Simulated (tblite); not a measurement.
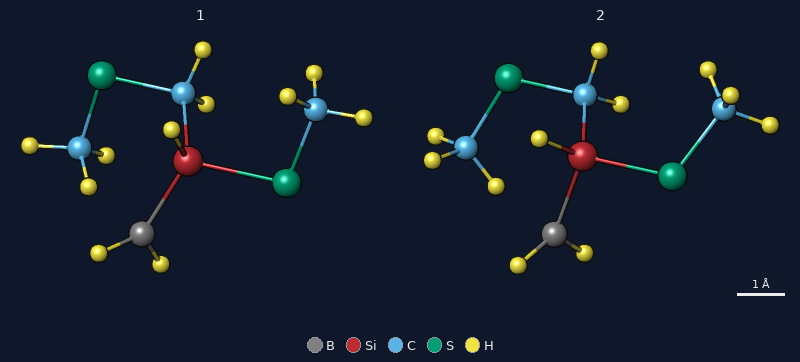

Two geometries of C$_{3}$H$_{11}$BS$_{2}$Si, drawn at one scale. One is the start of a relaxation, the other its converged end. A ball-and-stick model, seen at a tilt.

Level of theory: tblite, GFN2-xTB geometry optimisation, gas phase. 

> Which of the two is the end point?

Structure 1 is the relaxed one. After 121 geometry steps the energy has fallen by 17.2 kcal/mol. The largest move after the best rigid fit is that of an H atom, 1.33 Å. Largest moves by element: H 1.33 Å, S 0.73 Å, C 0.29 Å, B 0.28 Å, Si 0.16 Å. Near-neighbour distances that change, for instance: C–Si 1.839 → 1.934 Å, S–Si 2.138 → 2.172 Å, C–H 1.115 → 1.085 Å, B–H 1.183 → 1.172 Å. Among the angles between lasting bonds that change: C–S–C 113.0° → 98.9°, B–Si–H 109.2° → 121.9°, Si–S–C 113.2° → 101.0°. Among other motions, groups turn about C–S by about 55°, S–Si by about 35°, C–S by about 35°. Cost: 1.9 s on 1 thread of Arm Neoverse N1, with other jobs on the host.
